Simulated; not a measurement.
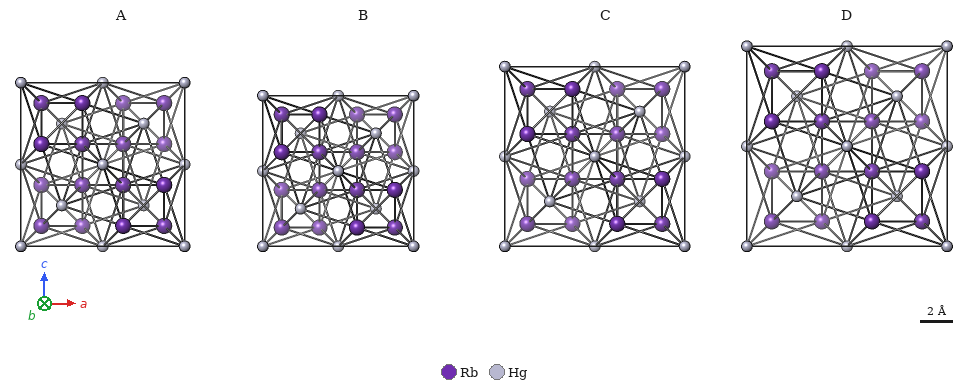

4 geometries from one relaxation of crystalline Rb$_{2}$Hg (built on the cubic Laves (C15)_227 type), in shuffled order. The picture is a ball-and-stick view of the conventional cell (4 times the calculation's cell), seen along the b axis. Lengths and directions refer to the drawn axes.

Case: cubic Laves (C15) type (Fd-3m, No. 227).

These are results of DFT PBE, scalar-relativistic, plane waves, PAW, not measurements. Set-up: plane-wave cutoff 420 eV; k-point mesh 8 × 8 × 8; occupations gaussian; smearing width 0.1 eV; no spin polarisation; cell and atoms relaxed; force threshold 0.01 eV/Å; at most 80 steps.

Put them in the order of the run, from the start to the converged end.

Answer. B, A, C, D. They are steps 0, 2, 8, 15, at +1.816 eV per cell of the calculation, +0.803 eV per cell of the calculation, +0.193 eV per cell of the calculation relative to the last. The atoms keep their places relative to the cell (all moves are under 0.005 Å). The drawn cell changes as follows: a = b = c 9.527 → 12.654 Å (+32.8 %); the volume changes by +134.3 %. Among the contacts that change: Hg–Rb 3.950 → 5.246 Å, Rb–Rb 3.368 → 4.474 Å. The space group stays Fd-3m (No. 227). The energy falls by 1.816 eV per cell of the calculation in 12 accepted moves (15 points after the start). All forces vanish by symmetry, so only the cell relaxes. The pressure goes from 4.05 to 0.00 GPa. The SCF was repeated 3 times at an unchanged geometry on a basis and grid sized afresh for the cell, which shifted the energy by 0.138 eV per cell of the calculation at most.

The PBE cell relaxation behind this (6 atoms in its input) took 8.7 min (wall time) on one thread of Intel Xeon Platinum 8259CL (Skylake/Cascade Lake), with a peak memory of 0.96 GiB. Launch command: `dft run input.yaml --threads 1 --pin off --max-ram 2560MiB --backend cpu --events-out ev --progress --plain --runs-dir out`. The host was shared, so the time is rough. The program was a development build.
